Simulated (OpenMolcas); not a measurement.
# Run report: C$_{2}$H$_{2}$Cl$_{2}$Sn, excited-state calculation (part 1 of 2)

System: C$_{2}$H$_{2}$Cl$_{2}$Sn, SMILES C#[C][SnH]([Cl])[Cl].
Method: CASSCF/def2-SVP (OpenMolcas 26.06).

The geometry comes from this level: PBE0-D4/def2-TZVP.

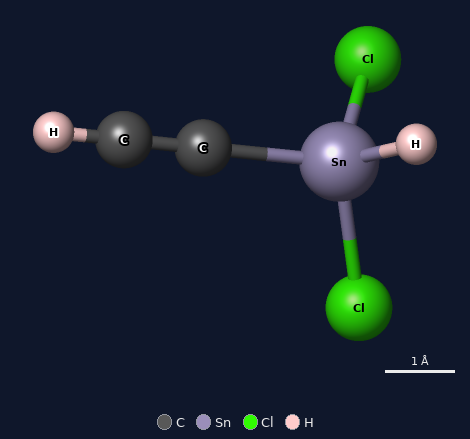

**Figure 1.** The structure as given in the input (ball-and-stick view, seen at a tilt). Sticks mark near contacts. Bond lengths as drawn: Cl–Sn 2.31 Å, C–C 1.20 Å, C–H 1.07 Å, C–Sn 2.06 Å and H–Sn 1.69 Å.

## Input
```
* C2H2Cl2Sn CASSCF

&GATEWAY
  Coord
  7
  angstrom
  C       -1.668000       1.349700       0.386500
  C       -0.744900       0.592400       0.224500
  Sn       0.833800      -0.704500      -0.025300
  Cl       0.163900      -2.365900      -1.482000
  Cl       2.540200       0.448400      -1.069500
  H       -2.485300       2.020900       0.525300
  H        1.421600      -1.409000       1.394900
  Basis=def2-SVP
  Group=NoSym
  RICD

&SEWARD

&RASSCF
  FileOrb=$CurrDir/step1.ScfOrb
  Spin=1
  Nactel=4 0 0
  Inactive=33
  Ras2=4
  CIRoot=3 3 1
  OrbListing=Nothing
  OrbAppear=Compact
```

Hardware: 1 thread of Intel Xeon (Granite Rapids), 64 GiB of memory available, shared host.

Launch command:
```bash
export MOLCAS_MEM=1860
pymolcas step2.input > step2.log
```

## What the program printed
```
--- Start Module: gateway ---

                                              &GATEWAY

                       available to each process: 1.9 GB of memory, 1 thread

++    Symmetry information:
      ---------------------

                    Character Table for C1

                             E
                    a        1  x, y, xy, Rz, z, xz, Ry, yz, Rx, I
--

++    Basis set information:
      ----------------------

      Basis set label: C.DEF2-SVP.........

      Electronic valence basis set:
      ------------------
      Associated Effective Charge   6.000000 au
      Associated Actual Charge      6.000000 au
      Nuclear Model: Point charge

      Shell  nPrim  nBasis  Cartesian Spherical Contaminant
         s       7       3        X
         p       4       2        X
         d       1       1                 X

      Basis set label: SN.DEF2-SVP....ECP.....

      Electronic valence basis set:
      ------------------
      Associated Effective Charge  22.000000 au
      Associated Actual Charge     50.000000 au
      Nuclear Model: Point charge

      Shell  nPrim  nBasis  Cartesian Spherical Contaminant
         s      10       4        X
         p       7       4        X
         d       6       2                 X

      Pseudo Potential specification:
      =======================================

      Number of Core Electrons:  28

      Potential  nTerms
           H       2
         s-H       4
         p-H       6
         d-H       6

      Effective Core Potential specification:
      =======================================

      Basis set label: CL.DEF2-SVP.........

      Electronic valence basis set:
      ------------------
      Associated Effective Charge  17.000000 au
      Associated Actual Charge     17.000000 au
      Nuclear Model: Point charge

      Shell  nPrim  nBasis  Cartesian Spherical Contaminant
         s      10       4        X
         p       7       3        X
         d       1       1                 X

      Basis set label: H.DEF2-SVP.........

      Electronic valence basis set:
      ------------------
      Associated Effective Charge   1.000000 au
      Associated Actual Charge      1.000000 au
      Nuclear Model: Point charge

      Shell  nPrim  nBasis  Cartesian Spherical Contaminant
         s       4       2        X
         p       1       1        X
--

++    Molecular structure info:
      -------------------------

                    ************************************************
                    **** Cartesian Coordinates / bohr, angstrom ****
                    ************************************************

     Center  Label                x              y              z                     x              y              z
        1      C1              -3.152063       2.550563       0.730379             -1.668000       1.349700       0.386500
        2      C2              -1.407657       1.119474       0.424244             -0.744900       0.592400       0.224500
        3      SN3              1.575654      -1.331312      -0.047810              0.833800      -0.704500      -0.025300
        4      CL4              0.309726      -4.470903      -2.800574              0.163900      -2.365900      -1.482000
        5      CL5              4.800282       0.847353      -2.021062              2.540200       0.448400      -1.069500
        6      H6              -4.696536       3.818948       0.992673             -2.485300       2.020900       0.525300
        7      H7               2.686435      -2.662624       2.635979              1.421600      -1.409000       1.394900

                    ***************************************
                    *    InterNuclear Distances / bohr    *
                    ***************************************

               1 C1            2 C2            3 SN3           4 CL4           5 CL5           6 H6
    1 C1       0.000000
    2 C2       2.276991        0.000000
    3 SN3      6.166510        3.889644        0.000000
    4 CL4      8.587934        6.678410        4.363177        0.000000
    5 CL5      8.585520        6.677730        4.363317        7.004040        0.000000
    6 H6       2.015687        4.292668        8.182185       10.400626       10.397237        0.000000
    7 H7       8.055848        5.996468        3.195145        6.202800        6.202929        9.960898

               7 H7
    7 H7       0.000000

                    *******************************************
                    *    InterNuclear Distances / angstrom    *
                    *******************************************

               1 C1            2 C2            3 SN3           4 CL4           5 CL5           6 H6
    1 C1       0.000000
    2 C2       1.204932        0.000000
    3 SN3      3.263176        2.058311        0.000000
    4 CL4      4.544539        3.534063        2.308894        0.000000
    5 CL5      4.543261        3.533703        2.308968        3.706379        0.000000
    6 H6       1.066656        2.271582        4.329826        5.503774        5.501981        0.000000
    7 H7       4.262971        3.173194        1.690798        3.282380        3.282448        5.271080

               7 H7
    7 H7       0.000000

                    **************************************
                    *    Valence Bond Angles / degree    *
                    **************************************
                          Atom centers                 Phi
                      2 C2       1 C1       6 H6       179.75
--

            Nuclear Potential Energy            362.69704922 au

--- Stop Module: gateway /rc=_RC_ALL_IS_WELL_ ---

--- Start Module: seward ---

                                              &SEWARD

                       available to each process: 1.9 GB of memory, 1 thread

               SEWARD will generate:
                  Multipole Moment integrals up to order  2
                  Kinetic Energy integrals
                  Nuclear Attraction integrals (point charge)
                  One-Electron Hamiltonian integrals modified with ECP contributions
                  Velocity integrals
                  Pseudo Potential integrals
                  Orbital angular momentum around (  1.4402  -1.1171  -0.7265 )
                  Velocity quadrupole around (  1.4402  -1.1171  -0.7265 )
                  RI decomposed two-electron repulsion integrals stored Cholesky style
                   - acCD auxiliary basis
                   - CD Threshold:   1.00E-04

                   Integrals are discarded if absolute value <: 1.00E-14
                   Integral cutoff threshold is set to       <: 1.00E-16

            Nuclear Potential Energy            362.69704922 au

      Basis set specifications :
      Symmetry species         a
      Basis functions          100

--- Stop Module: seward /rc=_RC_ALL_IS_WELL_ ---

--- Start Module: rasscf ---

                                              &RASSCF

                       available to each process: 1.9 GB of memory, 1 thread

      Header of the ONEINT file:
      --------------------------

      OrdInt status: non-squared

      Cartesian coordinates in angstrom:
      -----------------------------------------------------
      No.  Label        X            Y            Z
      -----------------------------------------------------
       1   C1        -1.66800000   1.34970000   0.38650000
       2   C2        -0.74490000   0.59240000   0.22450000
       3   SN3        0.83380000  -0.70450000  -0.02530000
       4   CL4        0.16390000  -2.36590000  -1.48200000
       5   CL5        2.54020000   0.44840000  -1.06950000
       6   H6        -2.48530000   2.02090000   0.52530000
       7   H7         1.42160000  -1.40900000   1.39490000
      -----------------------------------------------------
      Nuclear repulsion energy =  362.69704922

++    Wave function specifications:
      -----------------------------

      Number of closed shell electrons          66
      Number of electrons in active shells       4
      Max number of holes in RAS1 space          0
      Max nr of electrons in RAS3 space          0
      Number of inactive orbitals               33
      Number of active orbitals                  4
      Number of secondary orbitals              63
      Spin quantum number                      0.0
      State symmetry                             1
--

++    Orbital specifications:
      -----------------------

      Symmetry species                           1
                                                 a
      Frozen orbitals                            0
      Inactive orbitals                         33
      Active orbitals                            4
      RAS1 orbitals                              0
      RAS2 orbitals                              4
      RAS3 orbitals                              0
      Secondary orbitals                        63
      Deleted orbitals                           0
      Number of basis functions                100
--

++    CI expansion specifications:
      ----------------------------

      Number of CSFs                            20
      Number of spin combinations               21
      Number of determinants                    36
      Number of root(s) required                 3
      Root chosen for geometry opt.              3
      CI roots used                              1     2     3
      weights                                0.333 0.333 0.333
      highest root included in the CI            3
      max. size of the explicit Hamiltonian     20
--

++    Optimization specifications:
      ----------------------------

      RASSCF algorithm: LK RI/DF
      Maximum number of macro iterations       200
      Maximum number of SX iterations          100
      Threshold for RASSCF energy            1.000E-08
      Threshold for max MO rotation          1.000E-01
      Threshold for max BLB element          1.000E-04
      Level shift parameter                  5.000E-01
      Make Quasi-Newton update
--

      The MO-coefficients are taken from the file:
      step1.ScfOrb
      Title: SCF orbitals

      Total molecular charge    0.00
```

Timing: the OpenMolcas run behind this (7 atoms in its input) took 5.7 s (wall time) on one thread of Intel Xeon 6975P-C (Granite Rapids). The machine was shared, so the time is rough.
